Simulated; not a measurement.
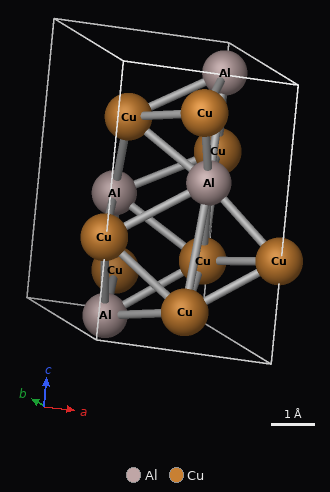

**Figure 1.** The starting structure (ball-and-stick view of the cell of the calculation, seen slightly off an axis). An atom can appear more than once, as a periodic image.

Al$_{2}$Cu$_{3}$: geometry relaxation (part 1 of 2)

- system: Al$_{2}$Cu$_{3}$ (P1, 10 atoms in the cell)
- method: DFT PBE, scalar-relativistic, plane waves, PAW

The structure was made by a generator, so it may or may not be a known phase. The run did not end well.

## Input
```yaml
crystal:
  lattice:
    - [-2.0596840324, 3.6262613845, -0.0406430881]
    - [2.0967726215, -1.1385627826, -4.2683234813]
    - [-6.3777221996, -3.7409636216, 0.0482956733]
  atoms:
    - { symbol: Al, position: [0.6788964221, 0.3137549352, 0.5740550122] }
    - { symbol: Al, position: [0.172098736, 0.3282959619, 0.0526900796] }
    - { symbol: Al, position: [0.8697407322, 0.7012359769, 0.925799008] }
    - { symbol: Al, position: [0.3105744936, 0.6986850934, 0.4478550131] }
    - { symbol: Cu, position: [0.5317744022, 0.1090528167, 0.8429006019] }
    - { symbol: Cu, position: [0.0284943328, 0.0956908346, 0.356023518] }
    - { symbol: Cu, position: [0.9337838921, 0.8484131272, 0.6273730815] }
    - { symbol: Cu, position: [0.4720556937, 0.9727372224, 0.1441307001] }
    - { symbol: Cu, position: [0.2619458633, 0.4885393971, 0.7486828069] }
    - { symbol: Cu, position: [0.740635432, 0.4435946347, 0.2804901786] }
basis:
  ecutwfc: 420
kpoints:
  mp_grid: { grid: [6, 6, 4] }
hamiltonian:
  xc: pbe
scf:
  occupations: { method: gaussian, width: 0.2 }
  lower_state_search: "off"
output:
  forces: true
  stress: true
  eigenvalues: true
relax:
  adjacent_minimum: "off"
  f_tol: 0.025
  max_steps: 60
  cell: { stress_tol: 0.25 }
```

Run on 1 thread of Intel Xeon @ 2.50GHz (Skylake/Cascade Lake), 189 GiB of memory available, shared host.

Launched with:
```bash
dft run input.yaml --threads 1 --pin off --max-ram 2560MiB --backend cpu --events-out ev --progress --plain --runs-dir out
```

## The program's output
```
Engine: dft, x86_64-unknown-linux-gnu
Pseudopotentials: kind: paw
Pseudopotential: Al, paw, valence charge 3, recommended cutoff 420 eV (normal), Al.paw
Pseudopotential: Cu, paw, valence charge 19, recommended cutoff 420 eV (normal), Cu.paw
Functional definition: PBE
  parameter kappa = 0.804
  parameter beta = 0.06672455060314922
  exchange = pbe_x(kappa = kappa, mu = beta*pi^2/3)
  correlation = pbe_c(beta = beta)
Crystal: 10 atoms, lattice volume = 131.963 Å³
Basis set: ecut = 420 eV, 2573 PW (Γ), exchange–correlation on 60×72×100 points (8 copies of the dense FFT grid, shifted against one another)
Bands: 76, of which v1, the nominal top of the filled ones, is band 63 counted from 1 (62 counted from 0)
Symmetry: 1 space group operations
Space group: P1 (ITA 1), of the structure as read, at distance tolerance 5.1e-5 Å
k-points: 76 of 144 (time reversal used)
Non-local potential: Al, projectors of the file, l = 0: 2, l = 1: 2, l = 2: 1
Non-local potential: Cu, projectors of the file, l = 0: 3, l = 1: 2, l = 2: 3, l = 3: 1
PAW form: soft (Blöchl's): semilocal exchange-correlation on the pseudo side does not see the compensation charge
PAW one-centre angular grid: Al, 110 points (default); XC on 64 Gauss nodes
PAW one-centre angular grid: Cu, 590 points (default); XC on 64 Gauss nodes
Initial density: superposition of atomic densities (neutral atoms: chi_scale 0, normalization atom), corrected by the library's trained network
Initial wavefunctions: pseudopotential atomic-orbital guess
Functional: x = pbe(κ = 0.804, μ = 0.2195149727645171), c = pbe(β = 0.06672455060314922)
SCF iter   1: F=—  HF=-41901.232114 eV  |F-HF|=—  |Δ(HF+E_count)|=         —  Δρ=4.02e-3  dr2=2.03e-2  ethr=1.77e-3  ⟨swp⟩=6.1  Hψ=21939  notcnv=0  defer=5
preconditioner: auto → Kerker (q_TF=auto, 2.707 Å⁻¹)  [metal: Δε(μ)=0.019 eV  Ē_g=7.884 eV  σ=0.200 eV  W_gap=0.05  n_scr=46 (ndim 8)  ℏωp=28.5 eV  f_vac=0.000  D(μ)=1.88/eV (n_scr^D=6)]
SCF iter   2: F=—  HF=-41901.230428 eV  |F-HF|=—  |Δ(HF+E_count)|=   1.69e-3  Δρ=1.13e-3  dr2=3.20e-3  ethr=1.61e-5  ⟨swp⟩=2.7  Hψ=9400  notcnv=0  defer=5
SCF iter   3: F=—  HF=-41901.229994 eV  |F-HF|=—  |Δ(HF+E_count)|=   4.34e-4  Δρ=8.92e-4  dr2=1.91e-3  ethr=2.54e-6  ⟨swp⟩=2.2  Hψ=8611  notcnv=0  defer=5
SCF iter   4: F=—  HF=-41901.229714 eV  |F-HF|=—  |Δ(HF+E_count)|=   2.80e-4  Δρ=1.85e-4  dr2=1.45e-4  ethr=1.52e-6  ⟨swp⟩=2.7  Hψ=7920  notcnv=0  defer=5
SCF iter   5: F=—  HF=-41901.229714 eV  |F-HF|=—  |Δ(HF+E_count)|=   5.82e-7  Δρ=2.34e-4  dr2=5.33e-5  ethr=1.15e-7  ⟨swp⟩=2.0  Hψ=8055  notcnv=0  defer=5
SCF iter   6: F=—  HF=-41901.229643 eV  |F-HF|=—  |Δ(HF+E_count)|=   7.16e-5  Δρ=7.10e-5  dr2=6.01e-6  ethr=4.23e-8  ⟨swp⟩=2.0  Hψ=10153  notcnv=0  defer=5
SCF iter   7: F=—  HF=-41901.229643 eV  |F-HF|=—  |Δ(HF+E_count)|=   4.11e-7  Δρ=1.53e-5  dr2=1.00e-6  ethr=4.77e-9  ⟨swp⟩=2.0  Hψ=7940  notcnv=0  defer=5
SCF iter   8: F=—  HF=-41901.229643 eV  |F-HF|=—  |Δ(HF+E_count)|=   4.33e-8  Δρ=1.22e-5  dr2=1.77e-7  ethr=7.93e-10  ⟨swp⟩=2.0  Hψ=8022  notcnv=0  defer=5
SCF iter   9: F=-41901.229643 eV  HF=-41901.229643 eV  |F-HF|=7.48e-8  |Δ(HF+E_count)|=   2.70e-8  Δρ=6.94e-6  dr2=5.54e-8  ethr=7.94e-11  ⟨swp⟩=8.1  Hψ=24403  notcnv=0
SCF 1 converged in 9 iterations: F = -41901.229643 eV  dr2 = 5.54e-8
  greatest PAW one-centre occupation: 1.000 electrons in one spin orbital (limit 2), on the Cu atom at site 5 (counted from 0), in its partial waves of l = 0
relax step   1: F+E_penalty+E_count = -41901.22964316 eV  Δ(F+E_penalty+E_count) = +0.000e0 eV  max|allowed force component| = 4.063e0 eV/Å  Δτ_max = 0.0000 Å  P = +5.073 GPa  Ω = 131.963 Å³  (9 SCF iters, dr2 threshold 1.00e-7 eV, accepted)
Crystal: 10 atoms, lattice volume = 130.076 Å³
Basis set: ecut = 420 eV, 2531 PW (Γ), exchange–correlation on 60×72×100 points (8 copies of the dense FFT grid, shifted against one another)
Initial density: handed on by an earlier stage of this run
Initial wavefunctions: those handed on with the density
iter 1 solved again at ethr=1.76e-4 eV; its pass at ethr=3.10e-3 eV (dr2=2.22e-1 eV) is discarded
SCF iter   1: F=—  HF=-41902.303213 eV  |F-HF|=—  |Δ(HF+E_count)|=         —  Δρ=1.64e-2  dr2=2.23e-1  ethr=1.76e-4  ⟨swp⟩=1.0  Hψ=25281  notcnv=0
preconditioner: auto → Kerker (q_TF=auto, 2.714 Å⁻¹)  [metal: Δε(μ)=0.033 eV  Ē_g=7.860 eV  σ=0.200 eV  W_gap=0.09  n_scr=46 (ndim 8)  ℏωp=28.8 eV  f_vac=0.000  D(μ)=1.90/eV (n_scr^D=6)]
SCF iter   2: F=—  HF=-41902.250808 eV  |F-HF|=—  |Δ(HF+E_count)|=   5.24e-2  Δρ=7.32e-3  dr2=6.46e-2  ethr=1.76e-4  ⟨swp⟩=2.8  Hψ=10123  notcnv=0
SCF iter   3: F=—  HF=-41902.232983 eV  |F-HF|=—  |Δ(HF+E_count)|=   1.78e-2  Δρ=3.86e-3  dr2=2.05e-2  ethr=5.13e-5  ⟨swp⟩=2.0  Hψ=9454  notcnv=0
SCF iter   4: F=—  HF=-41902.228541 eV  |F-HF|=—  |Δ(HF+E_count)|=   4.44e-3  Δρ=1.06e-3  dr2=3.56e-3  ethr=1.63e-5  ⟨swp⟩=2.0  Hψ=9786  notcnv=0
SCF iter   5: F=—  HF=-41902.227912 eV  |F-HF|=—  |Δ(HF+E_count)|=   6.30e-4  Δρ=3.40e-4  dr2=2.58e-4  ethr=2.82e-6  ⟨swp⟩=1.8  Hψ=5973  notcnv=0
SCF iter   6: F=—  HF=-41902.227896 eV  |F-HF|=—  |Δ(HF+E_count)|=   1.58e-5  Δρ=2.55e-4  dr2=7.73e-5  ethr=2.05e-7  ⟨swp⟩=2.0  Hψ=9193  notcnv=0
SCF iter   7: F=—  HF=-41902.227882 eV  |F-HF|=—  |Δ(HF+E_count)|=   1.35e-5  Δρ=7.60e-5  dr2=9.33e-6  ethr=6.14e-8  ⟨swp⟩=2.0  Hψ=10179  notcnv=0
SCF iter   8: F=-41902.227880 eV  HF=-41902.227880 eV  |F-HF|=6.46e-7  |Δ(HF+E_count)|=   2.04e-6  Δρ=1.37e-5  dr2=8.20e-7  ethr=7.94e-10  ⟨swp⟩=4.2  Hψ=25221  notcnv=0
SCF 2 converged in 8 iterations: F = -41902.227880 eV  dr2 = 8.20e-7
relax step   2: F+E_penalty+E_count = -41902.22787957 eV  Δ(F+E_penalty+E_count) = -9.982e-1 eV  max|allowed force component| = 1.610e0 eV/Å  Δτ_max = 0.1202 Å  P = +2.856 GPa  Ω = 130.076 Å³  energy of the carried Pulay correction = +1.072e-3 eV  (8 SCF iters, dr2 threshold 1.00e-6 eV, accepted)
Crystal: 10 atoms, lattice volume = 129.610 Å³
Basis set: ecut = 420 eV, 2519 PW (Γ), exchange–correlation on 60×72×100 points (8 copies of the dense FFT grid, shifted against one another)
iter 1 solved again at ethr=3.03e-4 eV; its pass at ethr=3.10e-3 eV (dr2=3.82e-1 eV) is discarded
SCF iter   1: F=—  HF=-41902.890632 eV  |F-HF|=—  |Δ(HF+E_count)|=         —  Δρ=2.34e-2  dr2=3.82e-1  ethr=3.03e-4  ⟨swp⟩=1.1  Hψ=26175  notcnv=0
preconditioner: auto → Kerker (q_TF=auto, 2.715 Å⁻¹)  [metal: Δε(μ)=0.003 eV  Ē_g=7.852 eV  σ=0.200 eV  W_gap=0.01  n_scr=46 (ndim 8)  ℏωp=28.8 eV  f_vac=0.000  D(μ)=1.70/eV (n_scr^D=6)]
SCF iter   2: F=—  HF=-41902.783234 eV  |F-HF|=—  |Δ(HF+E_count)|=   1.07e-1  Δρ=1.13e-2  dr2=1.04e-1  ethr=3.03e-4  ⟨swp⟩=2.0  Hψ=9692  notcnv=0
SCF iter   3: F=—  HF=-41902.746551 eV  |F-HF|=—  |Δ(HF+E_count)|=   3.67e-2  Δρ=5.67e-3  dr2=2.78e-2  ethr=8.26e-5  ⟨swp⟩=2.0  Hψ=10067  notcnv=0
SCF iter   4: F=—  HF=-41902.739312 eV  |F-HF|=—  |Δ(HF+E_count)|=   7.24e-3  Δρ=1.26e-3  dr2=2.97e-3  ethr=2.21e-5  ⟨swp⟩=2.0  Hψ=10065  notcnv=0
SCF iter   5: F=—  HF=-41902.738784 eV  |F-HF|=—  |Δ(HF+E_count)|=   5.27e-4  Δρ=2.33e-4  dr2=2.40e-4  ethr=2.36e-6  ⟨swp⟩=1.8  Hψ=5947  notcnv=0
SCF iter   6: F=—  HF=-41902.738708 eV  |F-HF|=—  |Δ(HF+E_count)|=   7.64e-5  Δρ=2.54e-4  dr2=6.22e-5  ethr=1.91e-7  ⟨swp⟩=2.0  Hψ=8830  notcnv=0
SCF iter   7: F=—  HF=-41902.738695 eV  |F-HF|=—  |Δ(HF+E_count)|=   1.29e-5  Δρ=1.13e-4  dr2=1.25e-5  ethr=4.94e-8  ⟨swp⟩=2.0  Hψ=10166  notcnv=0
SCF iter   8: F=—  HF=-41902.738693 eV  |F-HF|=—  |Δ(HF+E_count)|=   1.95e-6  Δρ=2.31e-5  dr2=1.27e-6  ethr=9.94e-9  ⟨swp⟩=2.0  Hψ=7952  notcnv=0
SCF iter   9: F=-41902.738693 eV  HF=-41902.738693 eV  |F-HF|=1.91e-7  |Δ(HF+E_count)|=   1.03e-7  Δρ=9.26e-6  dr2=1.79e-7  ethr=7.94e-10  ⟨swp⟩=5.5  Hψ=21590  notcnv=0
SCF 3 converged in 9 iterations: F = -41902.738693 eV  dr2 = 1.79e-7
relax step   3: F+E_penalty+E_count = -41902.73869292 eV  Δ(F+E_penalty+E_count) = -5.108e-1 eV  max|allowed force component| = 5.699e-1 eV/Å  Δτ_max = 0.2000 Å  P = +0.935 GPa  Ω = 129.610 Å³  energy of the carried Pulay correction = +1.339e-3 eV  (9 SCF iters, dr2 threshold 1.00e-6 eV, accepted)
Crystal: 10 atoms, lattice volume = 130.478 Å³
Basis set: ecut = 420 eV, 2553 PW (Γ), exchange–correlation on 60×72×100 points (8 copies of the dense FFT grid, shifted against one another)
iter 1 solved again at ethr=5.41e-5 eV; its pass at ethr=3.10e-3 eV (dr2=6.82e-2 eV) is discarded
SCF iter   1: F=—  HF=-41902.839115 eV  |F-HF|=—  |Δ(HF+E_count)|=         —  Δρ=9.77e-3  dr2=6.82e-2  ethr=5.41e-5  ⟨swp⟩=1.1  Hψ=25823  notcnv=0
```

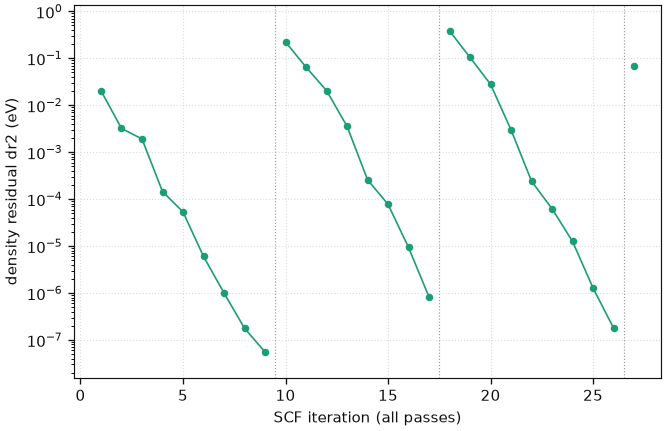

**Figure 2.** Convergence of the self-consistent field: density residual dr2 against the SCF iteration. Dotted lines part the SCF passes that the log prints in full.

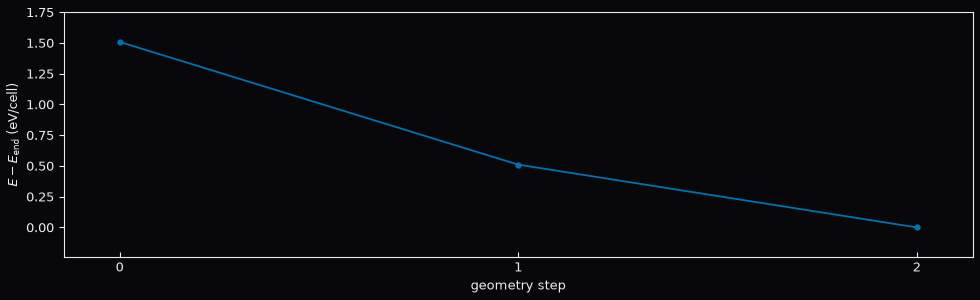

**Figure 3.** Progress of the relaxation, step by step (the first geometry is step 0 here and step 1 in the log).

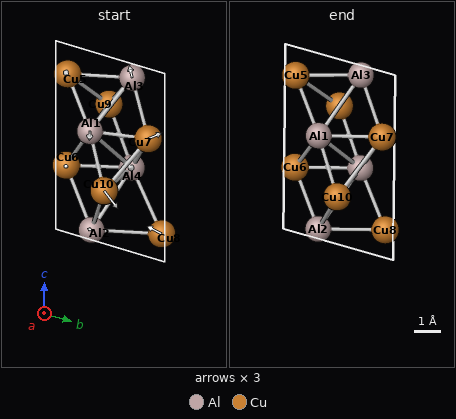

**Figure 4.** Before (left) and after (right) the relaxation, at one scale (ball-and-stick view of the cell of the calculation, along the a axis). The white arrows give the displacements (without the part carried along by the change of the cell), magnified 3 times. The run was cut off at its time limit before the relaxation converged, so the last structure is only a point on the way. The atom that moves furthest relative to the cell is Cu10 (0.31 Å). Largest moves by element: Cu 0.31 Å, Al 0.19 Å. Cell: a 4.171 → 4.149 Å (−0.5 %), b 4.890 → 4.912 Å (+0.5 %), c 7.394 → 7.256 Å (−1.9 %), α 104.9° → 103.6°, β 90.8° → 90.2°, γ 113.9° → 114.8°. Volume −1.8 %. Distances before and after: Al3–Cu10 3.154 → 2.618 Å, Cu8–Cu10 2.062 → 2.423 Å, Cu6–Cu10 2.603 → 2.883 Å, Cu7–Cu10 2.679 → 2.937 Å. The space group stays P1 (No. 1). The energy falls by 1.509 eV per cell of the calculation in 2 geometry steps. The largest force component goes from 4.1 to 0.57 eV/Å. Pressure: 5.07 GPa at the start and 0.94 GPa at the end. (Atoms are counted from 1 in the order of the input.)

The PBE cell relaxation behind this (10 atoms in its input) was stopped at its time limit after 9.2 min of wall time on one thread of Intel Xeon at 2.5 GHz (Skylake/Cascade Lake). The machine was shared with other jobs. The program was a development build.
